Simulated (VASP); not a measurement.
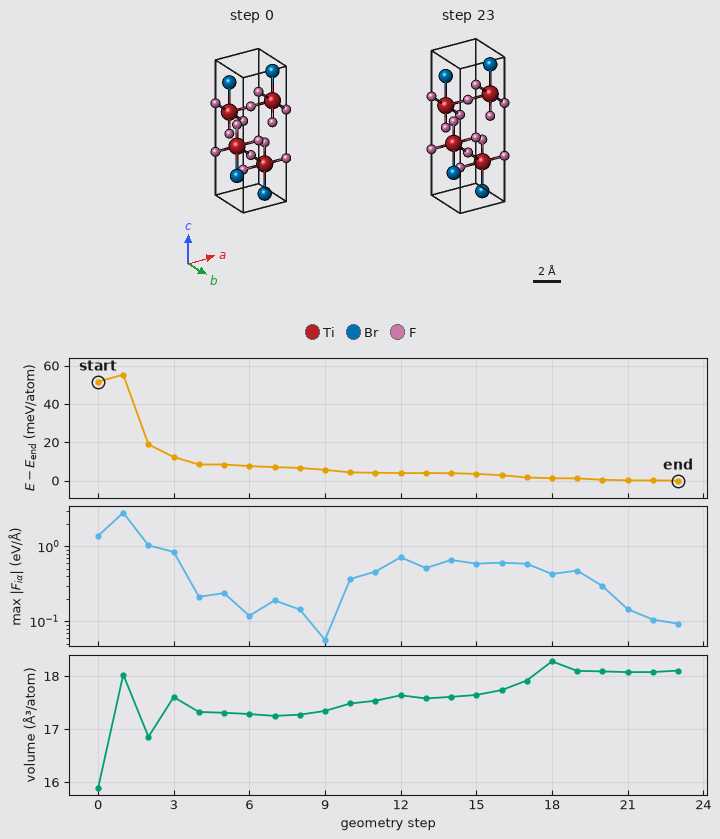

First and last geometry of a relaxation of a crystal of TiBrF$_{3}$ (a generated structure, set up in P4/nmm), with the history of the run. A ball-and-stick model of the cell of the calculation, seen from a free direction.

The run lets cell and atoms move.

Level of theory: Kohn-Sham DFT of a periodic cell, PBE, VASP PAW PBE potentials, recommended in VASP 6.6.1.

The input:
```
ALGO = Fast
EDIFF = 1E-4
EDIFFG = -0.08
ENCUT = 520
GGA = PE
IBRION = 2
ISIF = 3
ISMEAR = 0
LASPH = T
LCHARG = F
LREAL = Auto
LWAVE = F
NELM = 60
NSW = 24
PREC = Normal
SIGMA = 0.15
```

Run as
```bash
cat potpaw_PBE.64/Ti_sv/POTCAR potpaw_PBE.64/Br/POTCAR potpaw_PBE.64/F/POTCAR > POTCAR
mpirun -np 1 vasp_std > vasp.out
```

Did the run converge, and what did it change?

Answer. The relaxation stopped without meeting its thresholds, so the last structure isn't shown to be converged. The largest moves relative to the cell, 0.16 Å, are those of Br atoms. Largest moves by element: Br 0.16 Å, F 0.12 Å, Ti 0.03 Å. Cell: a = b 3.800 → 3.922 Å (+3.2 %), c 11.000 → 11.768 Å (+7.0 %). Volume +14.0 %. Among the contacts that change: F–Ti 1.900 → 1.961 Å, F–Ti 1.760 → 1.794 Å, Br–Ti 2.420 → 2.401 Å. The space group stays P4/nmm (No. 129). The energy falls by 51.7 meV per atom in 23 geometry steps. The largest force component goes from 1.4 to 0.093 eV/Å. The pressure goes from 9.02 to 0.33 GPa. At step 1 the optimiser overshot: the energy rose above the start, and later steps came back. The volume changes by over a tenth within one run on a fixed set of plane waves, so the end point should be relaxed again from the new cell. It ran on 1 thread of AMD EPYC 7R13 Processor (Zen 3), with other jobs on the host.

| step | E − E(0), meV/atom | largest force component, eV/Å | pressure, GPa | volume, Å³/atom |
| --- | --- | --- | --- | --- |
| 0 | 0.00 | 1.3827 | 9.02 | 15.884 |
| 1 | 3.62 | 2.8232 | -5.23 | 18.029 |
| 2 | -32.79 | 1.0331 | 1.08 | 16.857 |
| 3 | -39.33 | 0.8478 | -0.56 | 17.605 |
| 4 | -43.24 | 0.2130 | -0.24 | 17.326 |
| 5 | -43.25 | 0.2379 | -0.09 | 17.310 |
| 6 | -44.09 | 0.1185 | 0.42 | 17.286 |
| 7 | -44.63 | 0.1902 | 1.23 | 17.251 |
| 8 | -45.04 | 0.1439 | 1.20 | 17.274 |
| 9 | -46.06 | 0.0566 | 0.96 | 17.345 |
| 10 | -47.36 | 0.3677 | 0.56 | 17.485 |
| 11 | -47.57 | 0.4619 | 0.52 | 17.536 |
| 12 | -47.73 | 0.7164 | 0.25 | 17.638 |
| 13 | -47.71 | 0.5151 | 0.48 | 17.580 |
| 14 | -47.80 | 0.6596 | 0.41 | 17.609 |
| 15 | -48.14 | 0.5901 | 0.30 | 17.646 |
| 16 | -48.85 | 0.6066 | 0.27 | 17.736 |
| 17 | -50.02 | 0.5878 | 0.19 | 17.917 |
| 18 | -50.42 | 0.4288 | -0.27 | 18.279 |
| 19 | -50.51 | 0.4767 | 0.02 | 18.099 |
| 20 | -51.20 | 0.2961 | 0.21 | 18.089 |
| 21 | -51.52 | 0.1455 | 0.51 | 18.075 |
| 22 | -51.54 | 0.1055 | 0.52 | 18.077 |
| 23 | -51.68 | 0.0930 | 0.33 | 18.105 |

Limits of the set-up: without a dispersion correction the spacing of layers or molecules that only dispersion holds together is unreliable.

Timing: the PBE cell relaxation behind this (10 atoms in its input) lasted 14 min of wall time on one MPI rank of AMD EPYC 7R13 (Zen 3). The machine was shared with other jobs, which can slow a run.
